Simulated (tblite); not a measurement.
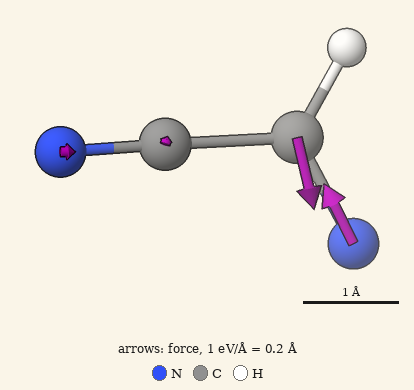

Starting geometry of C2HN2 (multiplicity 2) with the computed forces as purple arrows. Style: ball-and-stick. Shown at a tilt.

Computed with tblite 0.8.0, GFN2-xTB geometry optimisation, gas phase. 

What follows when this structure is relaxed?

Answer. It isn't relaxed: the largest force vector, on a C atom, is 3.97 eV/Å. The final displacements follow the starting forces only in part (cosine between the two patterns 0.37). Over 19 geometry steps the energy falls by 0.186 eV. The largest move after the best rigid fit is that of the H atom, 0.12 Å. Largest moves by element: H 0.12 Å, C 0.09 Å, N 0.08 Å. Some distances before and after: C–N 1.285 → 1.222 Å, C–C 1.454 → 1.435 Å, C–H 1.085 → 1.102 Å, C–N 1.148 → 1.142 Å. Bond angles that change, for instance: C–C–H 122.2° → 110.9°, N–C–C 116.5° → 125.4°, N–C–H 121.3° → 123.6°. The run took 0.05 s on 1 thread of AMD EPYC 7B13, with other jobs on the host.
